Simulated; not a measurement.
# Emission and its phonon sideband

A model of a colour centre with displaced harmonic modes; the modes are chosen for illustration and stand for no material. The left panel shows six vibrations and how strongly an electronic transition excites each, the right one the spectrum that follows at 600 K. The transition without any vibration lies at 2.697 eV (dashed).

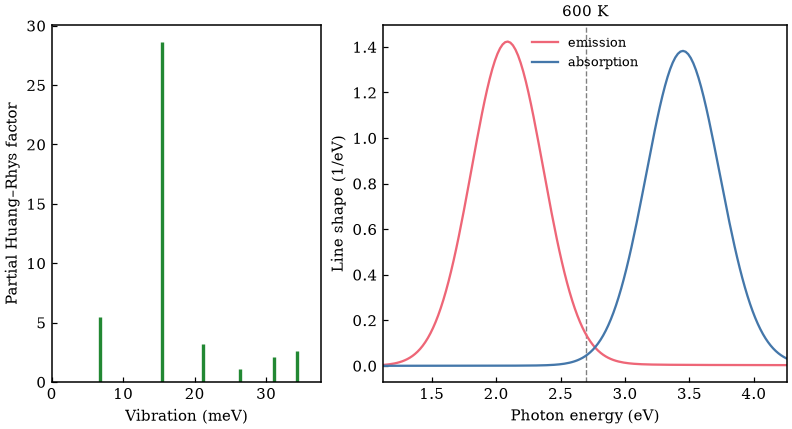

The Huang–Rhys factors add up to 43.15, the mean number of quanta that the transition leaves behind at low temperature. The mode at 15.4 meV carries the largest part of the relaxation energy, which is 0.73 eV in all. At absolute zero the zero-phonon line has a share exp(−43.15) = 1.8 × 10⁻¹⁹ of the line shape, before the factor of the photon energy that emission and absorption add, so the spectrum is all sideband. Emission peaks at 2.090 eV and absorption at 3.450 eV, on either side of the zero-phonon line.

Values given without a source come from calculations.

The run (sum-sidebands (post-processing)) took 0.38 s on 1 thread of Arm Neoverse N1, shared host.
